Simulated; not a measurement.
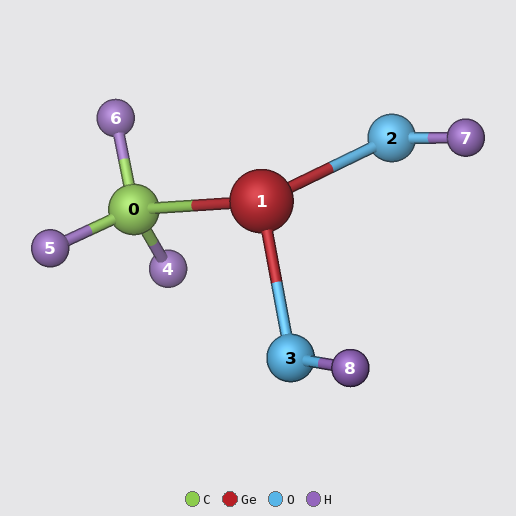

Starting geometry of the run. Atoms are numbered from 0, in the order of the input.

Input file:

```yaml
crystal:
  periodic: [false, false, false]
  atoms:
    - {symbol: C, position_ang: [-0.000273, 1.128783, -0.896064]}
    - {symbol: Ge, position_ang: [0.420920, -0.059505, 0.592991]}
    - {symbol: O, position_ang: [1.013401, -1.559164, -0.188572]}
    - {symbol: O, position_ang: [-1.153430, -0.363129, 1.394937]}
    - {symbol: H, position_ang: [-0.762353, 0.632126, -1.500255]}
    - {symbol: H, position_ang: [-0.386179, 2.075775, -0.521640]}
    - {symbol: H, position_ang: [0.891854, 1.300642, -1.496674]}
    - {symbol: H, position_ang: [1.158957, -2.286311, 0.420783]}
    - {symbol: H, position_ang: [-1.094298, -0.915515, 2.177396]}
basis:
  gaussian: {orbitals: def2-SVP}
magnetization: {spin_polarized: true, initial_magnetization: 1}
hamiltonian: {xc: {name: BLYP}, dispersion: d4}
md: {timestep: 1 fs, n_steps: 50, ensemble: nvt_nose_hoover, temperature: 1000, initial_velocities: maxwell_boltzmann, seed: 213}
```

Command:

```sh
dft run in.yaml --threads 4 --pin off --events-out ev --progress --plain --max-ram 10444MiB
```

Result (its end):

```
mean field -61719.68056277 eV, -2268.1564255799 hartree, gradient 1.3e-5 eV, S^2 0.751203; 1 other end points of the search recorded, 0 dependent functions left out
the calculation of the forces begins
reference -61719.68087718 eV, -2268.1564371342 hartree; 30, 29 occupied and 69, 70 virtual orbitals, 1085 factors
md step    50: t =    50.00 fs  T =   611.9 K  F+E_penalty+E_count = -61720.02299532 eV  E_kin = 0.553620 eV  conserved = -61719.51759267 eV  (32 SCF iters, 5 dispersion substeps)
Total energy: -61720.02330973 eV, -2268.1690212983 hartree
Atom 0 at    -0.091783     1.181146    -0.905666 Å, force     1.606071     1.813128     0.309449 eV/Å
Atom 1 at     0.442604    -0.082137     0.568118 Å, force    -0.028879     1.654180     0.389136 eV/Å
Atom 2 at     0.979565    -1.627111    -0.042131 Å, force     0.384286    -2.197816    -1.611555 eV/Å
Atom 3 at    -1.104967    -0.265652     1.455203 Å, force    -0.943464    -0.740981     1.096868 eV/Å
Atom 4 at     0.473744     0.788768    -1.806369 Å, force    -0.276409     0.776126     0.487725 eV/Å
Atom 5 at    -1.153826     1.161993    -1.092361 Å, force    -1.014355    -0.272919    -0.079570 eV/Å
Atom 6 at     0.158762     2.319518    -0.579988 Å, force    -0.146171    -2.336309    -0.924791 eV/Å
Atom 7 at     0.812635    -1.956769    -0.978469 Å, force     0.109215     0.640578     1.130302 eV/Å
Atom 8 at    -1.187544    -0.968691     2.162551 Å, force     0.309706     0.664012    -0.797565 eV/Å
Dipole moment:    -0.045960    -0.068759    -0.212751 e Å
```

The calculation finished and met its thresholds.

Cost: the run behind this (9 atoms in its input) took 74 s of wall time on 4 threads of Arm Neoverse V1. The host was shared, and the program was a development build.
